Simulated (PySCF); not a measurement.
NMR shielding calculation of C₂H₄BNS₂

System: C₂H₄BNS₂.
Method: GIAO CAM-B3LYP/pcSseg-2 NMR shielding, non-relativistic, gas phase (PySCF 2.14.0).

The geometry comes from this level: PBE0-D3(BJ)/def2-SVP. Figures and captions count atoms from 1; the log counts them from 0 in places.

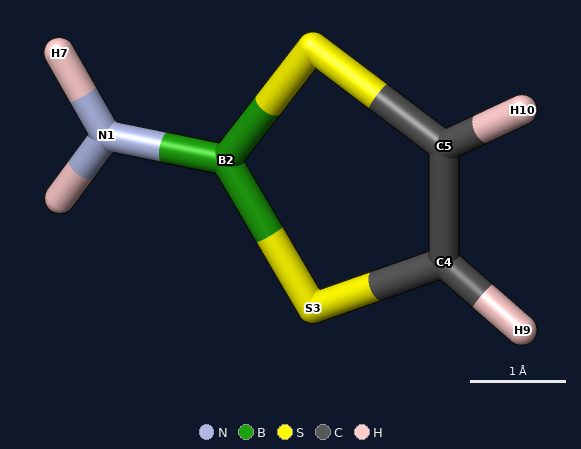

The input geometry (stick view, seen at a tilt; atoms are numbered from 1 in the order of the input).

Input file:
```
{"job": {"kind": "nmr", "xc": "CAM-B3LYP", "basis": "pcSseg-2", "pop": false}, "charge": 0, "multiplicity": 1}
N     -2.246214     0.331005    -0.060693
B     -0.860932     0.128612    -0.022755
S     -0.064146    -1.320891     0.748177
C      1.567523    -0.823978     0.369291
C      1.754808     0.332101    -0.289948
S      0.358663     1.282722    -0.737717
H     -2.672784     1.139434    -0.490302
H     -2.908616    -0.325665     0.326756
H      2.381719    -1.478005     0.687416
H      2.738033     0.718322    -0.564896
```

The first line tells a small driver script what to run in PySCF; the rest is the geometry in Å.

Launch command:
```bash
OMP_NUM_THREADS=1 python <driver script> task.json out
```

Output:
```
coarse grid: 10048 points
cycle   1  E = -954.6841279623  dE =  1.032e+00  |g| = 3.743e-01  |ddm| = 2.381e+00
cycle   2  E = -954.6994071841  dE = -1.528e-02  |g| = 3.393e-01  |ddm| = 4.478e-01
cycle   3  E = -954.7211984300  dE = -2.179e-02  |g| = 6.128e-02  |ddm| = 1.896e-01
cycle   4  E = -954.7220492821  dE = -8.509e-04  |g| = 2.003e-02  |ddm| = 6.117e-02
cycle   5  E = -954.7221483119  dE = -9.903e-05  |g| = 6.172e-03  |ddm| = 2.330e-02
cycle   6  E = -954.7221573098  dE = -8.998e-06  |g| = 2.193e-03  |ddm| = 7.531e-03
final grid: 89600 points
cycle   7  E = -954.7373487936  dE = -3.636e-05  |g| = 5.359e-03  |ddm| = 2.004e-02
cycle   8  E = -954.7373466243  dE =  2.169e-06  |g| = 6.135e-03  |ddm| = 6.844e-03
cycle   9  E = -954.7373552905  dE = -8.666e-06  |g| = 2.326e-04  |ddm| = 3.951e-03
cycle  10  E = -954.7373553018  dE = -1.125e-08  |g| = 1.502e-04  |ddm| = 3.179e-04
cycle  11  E = -954.7373553064  dE = -4.629e-09  |g| = 3.816e-05  |ddm| = 1.293e-04
cycle  12  E = -954.7373553068  dE = -3.597e-10  |g| = 1.146e-05  |ddm| = 3.623e-05
```

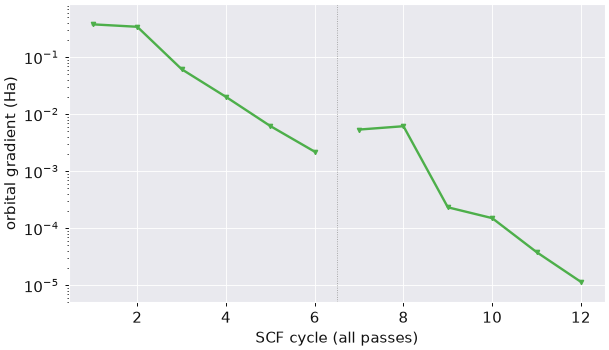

Convergence of the self-consistent field: orbital gradient against the SCF cycle. The dotted line marks the change from a coarse to the final integration grid. The first 6 cycles use a coarse grid, the final grid takes over at cycle 7, and the field converges after 12 cycles in all.

```
converged SCF energy = -954.7373553068

GIAO shielding tensors (ppm)
atom      isotropic    diamagn.    paramagn.     s11        s22        s33       span
  0 N      193.838     315.700    -121.862    124.682    225.888    230.943    106.261
  1 B       47.957     197.591    -149.634     21.335     34.602     87.934     66.599
  2 S      404.042    1058.641    -654.600    296.245    441.327    474.553    178.307
  3 C       45.787     253.341    -207.554    -60.191     71.575    125.976    186.167
  4 C       45.759     253.309    -207.550    -60.159     71.534    125.901    186.061
  5 S      404.291    1058.630    -654.339    296.272    441.964    474.637    178.365
  6 H       28.064      30.988      -2.923     21.536     26.188     36.469     14.933
  7 H       28.063      30.994      -2.931     21.530     26.197     36.461     14.931
  8 H       24.931      29.560      -4.629     21.565     25.730     27.498      5.933
  9 H       24.938      29.559      -4.621     21.564     25.736     27.515      5.952
```

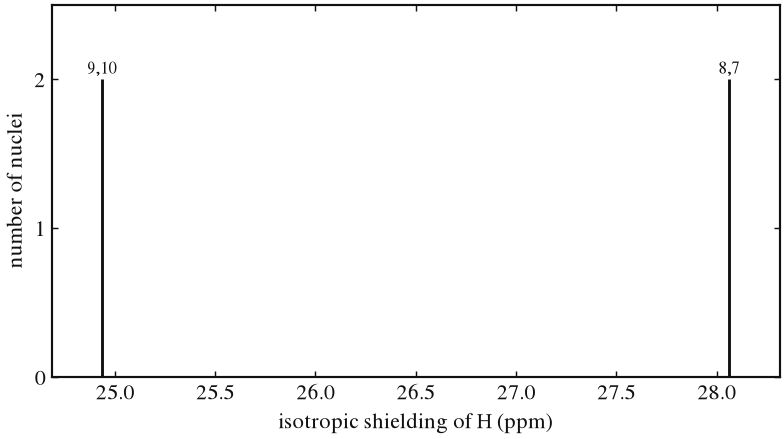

Isotropic shieldings of the hydrogen nuclei in this fixed geometry, labelled by atom number; shielding grows to the right, so chemical shift grows to the left. The least shielded is H9 (24.9 ppm), the most shielded H7 (28.1 ppm).

Results in brief:

| quantity | value |
| --- | --- |
| outcome | converged |
| total energy | −954.737355 hartree |
| HOMO | −7.36 eV |
| LUMO | 0.87 eV |
| dipole moment | 1.00 D |
| isotropic shielding, N | 193.8 ppm |
| isotropic shielding, B | 48.0 ppm |
| isotropic shielding, S | 404.0 to 404.3 ppm |
| isotropic shielding, C | 45.8 ppm |
| isotropic shielding, H | 24.9 to 28.1 ppm |
| hardware | 1 CPU thread, shared host |
| wall time | 47 s |
| peak memory | 1.3 GiB |

Hardware: one thread of Arm Neoverse V2. The machine was shared with other jobs.
